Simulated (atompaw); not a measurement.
## Run report: V, pseudopotential generation

Vanadium (V, Z = 23), core [Ne] 3s2, reference valence 3p6 3d3 4s1.5 4p0 (an ion of charge +0.5), valence charge 11. Computed at this level: PAW (atompaw) potential, PBEsol, scalar-relativistic, made with atompaw 4.2.0.5.

### Input
```
V 23
GGA-PBESOL scalarrelativistic loggrid 1500 logderivrange -5 5 251
4 4 3 0 0 0
4 0 1.5
4 1 0
3 2 3
0 0 0
c
c
c
v
c
v
v
v
2
3.00 2.75 2.60 1.65
y
2.15
n
n
y
0.65
n
custom rrkj vanderbiltortho sinc
3 1 troulliermartins
3.00
1.90
1.50
1.60
2.05
2.05
```

The lines that ask for output files, and the closing END, are left off the end of the input.

Hardware: 1 CPU thread, shared host.

Command:
```bash
atompaw < V.input > V.log
```

### Output
```
 Completed calculations for V (AE)

 Exchange-correlation type: GGA, Perdew-Burke-Ernzerhof modified (PBEsol)

 Radial integration grid is logarithmic
 r0 =   3.5730895E-04 h =   8.2181060E-03   n =      1500 rmax =   8.0000000E+01

 Scalar relativistic calculation

 AEatom converged in  31 iterations
   nz     =  23.00
   delta  =       4.503786508165E-17

 All Electron Orbital energies:
  n  l      occupancy      energy
  1  0      2.0000000E+00 -3.9410255E+02
  2  0      2.0000000E+00 -4.4501369E+01
  3  0      2.0000000E+00 -5.4138893E+00
  4  0      1.5000000E+00 -5.6751460E-01
  2  1      6.0000000E+00 -3.7218169E+01
  3  1      6.0000000E+00 -3.4969035E+00
  4  1      0.0000000E+00 -2.9456380E-01
  3  2      3.0000000E+00 -6.4353081E-01

 Total energy
   Total                    :    -1895.74252890890921

 ---
 Completed calculations for V (SC)

 Exchange-correlation type: GGA, Perdew-Burke-Ernzerhof modified (PBEsol)

 Radial integration grid is logarithmic
 r0 =   3.5730895E-04 h =   8.2181060E-03   n =      1500 rmax =   8.0000000E+01

 Scalar relativistic calculation

 SCatom converged in   1 iterations
   nz     =  23.00
   delta  =       9.057657257389E-17

 Valence Electron Orbital energies:
  n  l      occupancy      energy
   4  0      1.5000000E+00 -5.6751460E-01
   3  1      6.0000000E+00 -3.4969035E+00
   4  1      0.0000000E+00 -2.9456380E-01
   3  2      3.0000000E+00 -6.4353081E-01

 Total energy
   Total                    :    -1895.74252890901016
   Valence                  :     -167.81635156062362

 PAW parameters:
       lmax =            2
         rc =    3.0128553059558079
        irc =         1101
   rc_shape =    2.7524126374143512
    rc_vloc =    2.6199694370492246
    rc_core =    1.6534582669708091
   Vloc: Norm-conserving Troullier-Martins with l= 3;e=   1.0000E+00
   Projector type: RRKJ pseudization + Vanderbilt ortho.
   Sinc^2 compensation charge shape zeroed at   2.7524E+00

 Number of basis functions     6
 No.   n  nodes  l      Energy         Cp coeff         Occ
  1    4    3    0   -0.5675146E+00  0.1862287E+02  0.1500000E+01
  2  999    4    0    0.2150000E+01  0.1204849E+02  0.0000000E+00
  3    3    1    1   -0.3496903E+01 -0.1075013E+01  0.6000000E+01
  4    4    2    1   -0.2945638E+00 -0.6478972E+01  0.0000000E+00
  5    3    0    2   -0.6435308E+00 -0.2480757E+01  0.3000000E+01
  6  999    1    2    0.6500000E+00 -0.5033694E+00  0.0000000E+00

 Eigenvalues of overlap operator (in the basis of projectors):
    1        4.19018814E-01
    2        4.58844251E-01
    3        5.66612453E-01
    4        2.18316721E+01
    5        9.86471747E+01
    6        6.87853916E+03

 Orbital leakage outside PAW augmentation regions
   orb  is_core?  %out_of_sphere
   1 0    T           0.00
   2 0    T           0.00
   3 0    T           0.01
   4 0    F          50.34
   2 1    T           0.00
   3 1    F           0.09
   4 1    F          73.95
   3 2    F           5.03

 Summary of PAW energies
   Total valence energy     :   -167.81734253022825
   Smooth energy            :      5.21648699332408
   One center               :   -173.03382952355233
   Smooth kinetic           :     32.79679772713311
   Vloc energy              :    -18.56188516420091
   Smooth exch-corr         :    -10.00003780726345
   One-center xc            :    -77.97118387597050
```

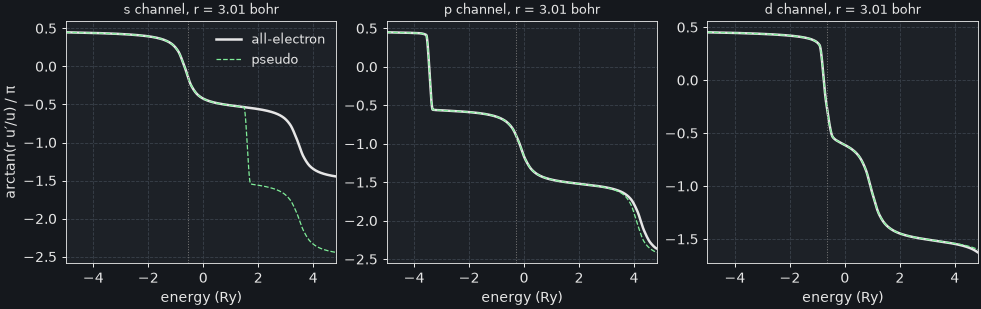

Unwrapped phase arctan(r u′/u) in units of π against energy, all-electron (solid) and pseudo (dashed); the pseudo phase is matched to the all-electron one at the reference energy. Here u = r R(r). A near-vertical step is a level narrower than the spacing of the points behind the curves. The dotted line marks the reference energy of the channel.

- Range over which the phases agree within 0.05 rad: s: up to about 1.6 Ry; p: up to about 3.5 Ry; d: up to about 4.6 Ry.
- Ghost states: Going away from the reference energies, the phases part by more than π/2 in: s at about 1.6 Ry (above its reference energy, pseudo phase lower). Such a step is either a state that only one of the two atoms has or an ordinary level shifted in energy. The separate test gives: no ghost state below the valence levels in the s, p, d, f channels.
- First channel to depart above its reference energy: the s channel: its phase error passes 0.05 rad 2.2 Ry above its reference energy, against 3.8 Ry for p.

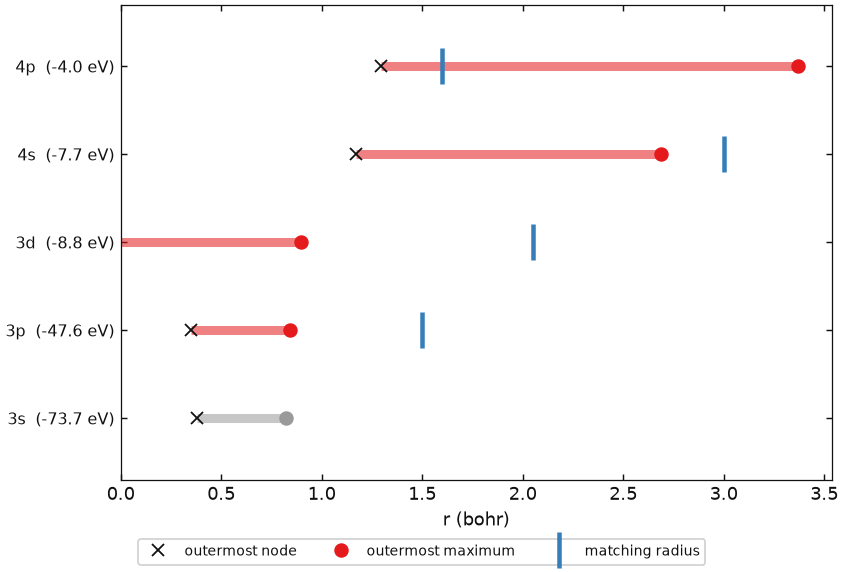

Outer shells of the all-electron reference atom: each bar runs from the outermost node (or the nucleus) to the outermost maximum of u(r); the tick is the radius chosen for the pseudo-wave. Shells without a tick have no pseudo-wave of their own. Levels, nodes and maxima are from ld1.x, scalar-relativistic.

- Radii against the shells: 3p: 1.50 bohr, outside the maximum; 3d: 2.05 bohr, outside the maximum; 4s: 3.00 bohr, outside the maximum; 4p: 1.60 bohr, between node and maximum.

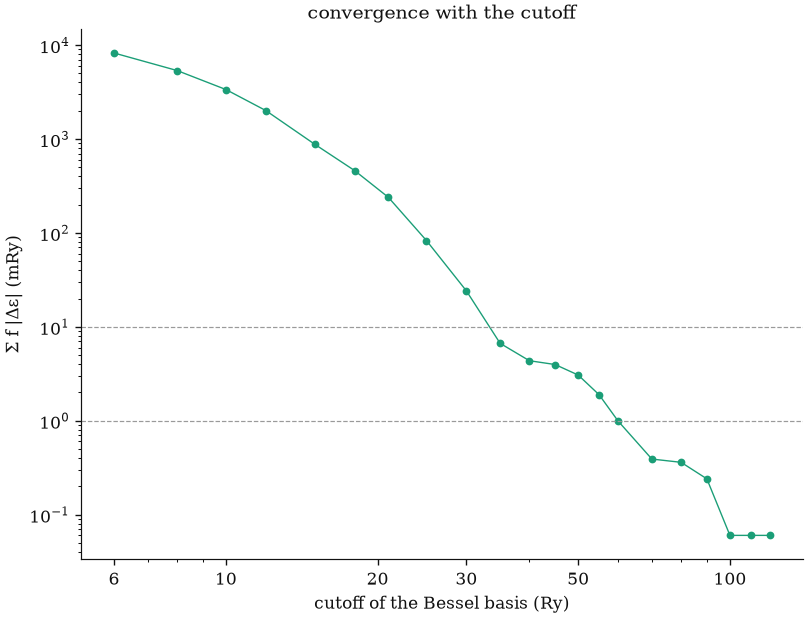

The pseudo-atom Hamiltonian at the reference potential is diagonalised in spherical Bessel functions (20 bohr box) up to the cutoff. Curve: occupation-weighted sum of the valence levels' distances from their values at 400 Ry.

- Cutoffs for 10 and 1 mRy in the occupation-weighted sum of levels: 35 Ry and 60 Ry, on the ladder of cutoffs that was run.
- Error at 35 Ry: about 6.7 mRy.

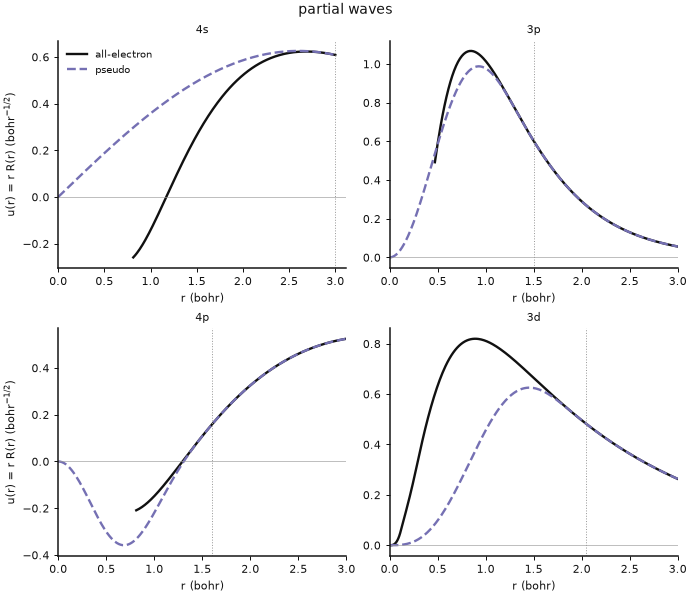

Pseudo-waves (dashed) against the all-electron radial functions (solid). Dotted lines mark the matching radii. The innermost oscillations of some all-electron curves aren't drawn. Pseudo-waves: 4s has no node; 3p has no node; 4p has a node at about 1.3 bohr; 3d has no node. A node in 4p is allowed, since a lower shell of the same l is also in the valence.

### Key numbers

- outcome: generated, with a spurious state above the valence levels
- cutoffs needed: 35 Ry and 60 Ry (the cutoffs, on a coarse ladder, from which the occupation-weighted sum of valence levels, in a spherical-Bessel basis at the reference potential, stays within 10 and 1 mRy of its value at 400 Ry); ghost states and empty shells don't enter this sum
- ghost test: no ghost state below the valence levels in the s, p, d, f channels (spherical-Bessel basis up to 400 Ry, 20 bohr box)
- lowest eigenvalue of the overlap operator S in a Bessel basis (separate test): 0.17 (p channel)
- overlap eigenvalues printed by atompaw (projector basis): 0.419, 0.459, 0.567, 21.8, 98.6, 6.88e+03
- share of each valence orbital outside the PAW sphere: 4s 50 %, 3p 0 %, 4p 74 %, 3d 5 %
- clearest signs, in the scattering phases, of states that the all-electron atom lacks: s near 1.7 Ry
- range over which the phases arctan(r u′/u) at the test radius agree within 0.05 rad (a looser test near the poles than one of phase shifts): s: up to about 1.6 Ry; p: up to about 3.5 Ry; d: up to about 4.6 Ry
- valence energy, all-electron and PAW: −167.8164 and −167.8173 Ry
- wall time: 2 s

### Notes

The Bessel test looks below the valence levels only. The scattering phases show an s state near 1.7 Ry, 2.2 Ry above the channel's reference energy, that the all-electron atom lacks; it spoils states at that energy.
